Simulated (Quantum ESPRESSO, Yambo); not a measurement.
Two runs on SnS2 (2H monolayer).

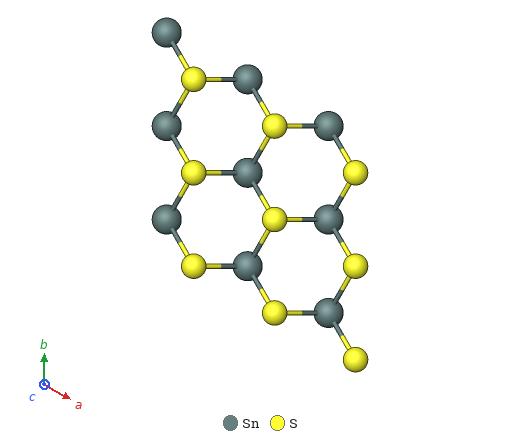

The structure (tin teal, sulfur yellow). 3×3×1 cells are drawn.

The cell holds 3 atoms: 1 Sn and 2 S. Cell: a = 3.617 Å, b = 3.617 Å, c = 15.000 Å, α = 90.0°, β = 90.0°, γ = 120.0°. Vacuum lies along c.

```xyz
3
Lattice="3.6174 0.0000 0.0000 -1.8087 3.1328 0.0000 0.0000 0.0000 15.0000" Properties=species:S:1:pos:R:3
Sn    0.0000    2.0885    7.5000
S     1.8087    1.0443    9.1177
S     1.8087    1.0443    5.8823
```

The structure was relaxed with PBE. The runs that relaxed it are not among those shown.

The first (Yambo, G0W0 on PBE, norm-conserving files, 9×9×1 mesh, 72 bands, screening to 74.8 eV, Godby-Needs plasmon pole) moved the gap on the mesh from 0.84 eV to 2.38 eV.

Question: What gap does the second give (Yambo, G0W0 on PBE with spin-orbit coupling, norm-conserving files, 9×9×1 mesh, 144 bands, screening to 74.8 eV, Godby-Needs plasmon pole)?

2.35 eV, that is −0.03 eV from the first. Spin-orbit coupling splits the edge states.

In the G0W0 run levels were corrected at 2 k points alone, so a gap called «on the mesh» is the least over those, and an edge elsewhere would be missed.

A denser mesh or path gives a starting gap of 0.74 eV: the GW mesh misses a band edge, so its gaps are not the fundamental one.

Measured cost of this study's runs, whether or not they are used above (SnS2, 3 atoms, cutoff 84 Ry), all on 4 MPI ranks of Arm Neoverse V2, shared host:

| program | run | level | k-mesh | bands | wall time |
| --- | --- | --- | --- | --- | --- |
| Quantum ESPRESSO's pw.x | SCF | PBE | 12×12×1 | – | 26 s |
| Quantum ESPRESSO's pw.x | states at fixed density | PBE | 9×9×1 | 72 | 27 s |
| Quantum ESPRESSO's pw.x | SCF | PBE, spin-orbit | 12×12×1 | – | 2.2 min |
| Quantum ESPRESSO's pw.x | states at fixed density | PBE, spin-orbit | 9×9×1 | 144 | 2.7 min |

Each time is that of one step. Some steps read the files of earlier runs, which need not all be listed here.

[Paths, hosts, dates, memory and timing lines, banners, echoed tables and standing remarks are left out of the program output.]

[Logs are printed without paths, hosts, clocks, repeated set-up lines and the standing remarks that a program may print on its own settings, such as how far it seeks lower states.]

[Runs of the session that timed out or met a known fault of the program may be left out.]

[Hosts, paths, dates, database ids (printed as entryN), source tags and the programs' standing remarks are cut or masked in the printed files.]

[This study's Quantum ESPRESSO runs used version 7.5.]
